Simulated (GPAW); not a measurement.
# Polarising 1T-TiTe2 monolayer with a field along the normal

The dipole of the cell at several fields, atoms fixed. What does the strongest field give, and what length does the slope stand for?

**Method.** GPAW 26.7.0, plane waves (400 eV), PAW setups, PBE, 9×9 mesh, a dipole layer in the vacuum; geometry relaxed without an applied field with GPAW. The cell's area is 12.09 Å², and e/ε0 = 180.95 V Å.

Results, with one row withheld:

```
field (V/Å)  dipole (e Å)
       −0.2       −0.0823
       −0.1       −0.0411
      −0.05       −0.0206
       0.05        0.0206
        0.1        0.0411
        0.2        0.0823
        0.3             ?
```

To predict: What is the dipole at 0.3 V/Å?

A: A line through the 6 points has the slope α = 0.411 e Å per V/Å and the intercept p₀ = 0.0000 e Å (r.m.s. residual 3.1e−05). At 0.3 V/Å it gives p = 0.0000 + 0.411 × 0.3 = 0.1234 e Å; the run gives 0.1234 e Å, so the response stays linear to 0.0 % of the induced part. Dividing by ε0 and the area: α/(ε0 A) = 0.411 × 180.95 / 12.09 = 6.16 Å, against 3.50 Å between the outer nuclei.

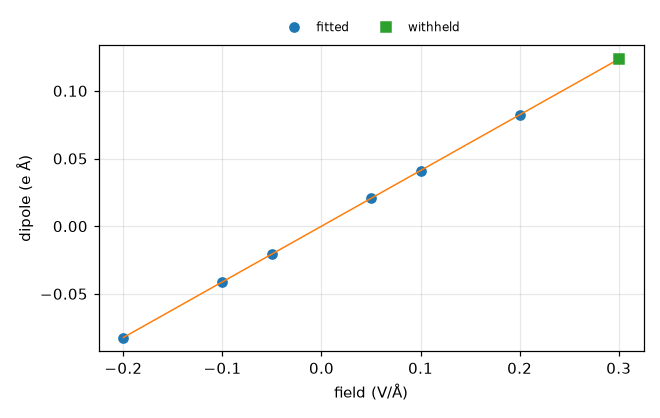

The line and the withheld run.

Caveats: This is the electronic response alone; ions that move would add to it in polar layers. No run was spin-polarised, so magnetic states weren't tested. Spin-orbit coupling is left out, which matters for the heavier atoms here.

Wall times in the study that this comes from, which may hold more runs than are used here (GPAW, PBE, TiTe2, 3 atoms, k-mesh 9×9), all on 1 thread of Intel Xeon Platinum 8488C (Sapphire Rapids), shared host:

| run | cutoff | runs | wall time |
| --- | --- | --- | --- |
| relaxation | 600 eV | 1 | 4.3 min |
| whole script | 400 eV | 8 | 20 to 72 s each |

[Logs are printed without paths, hosts, clocks, repeated set-up lines and the standing remarks that a program may print on its own settings, such as how far it seeks lower states.]
